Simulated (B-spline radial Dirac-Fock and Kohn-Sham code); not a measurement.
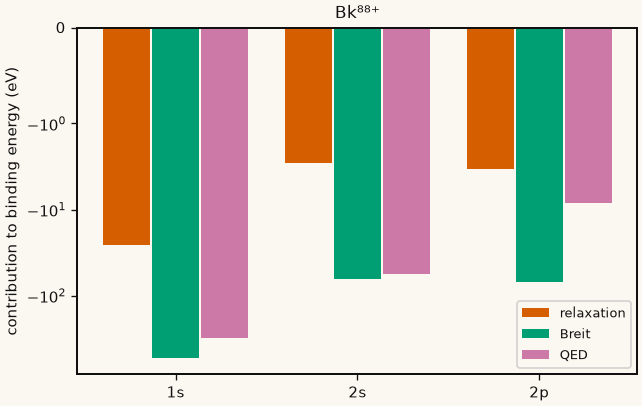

Bars give the relaxation, Breit and QED contributions (eV) to the binding energies of the deepest subshells, counted from the Koopmans value, on an axis that is logarithmic beyond ±1 eV. System: Bk⁸⁸⁺ in the configuration [He] 2s2 2p5. Level of theory: Dirac–Fock ΔSCF (average of configuration, Fermi nucleus, Breit and QED terms, no correlation); calculated with a radial B-spline solver. Open shells are averaged over j.

Describe what the figure shows.

For 1s (bound by 141.88 keV) relaxation contributes −26.2 eV, the Breit interaction −530 eV and QED −313 eV, so Breit is the largest correction there. For 2p the three are −3.37 eV, −70 eV and −8.4 eV. Relaxation is largest in size for 1s.
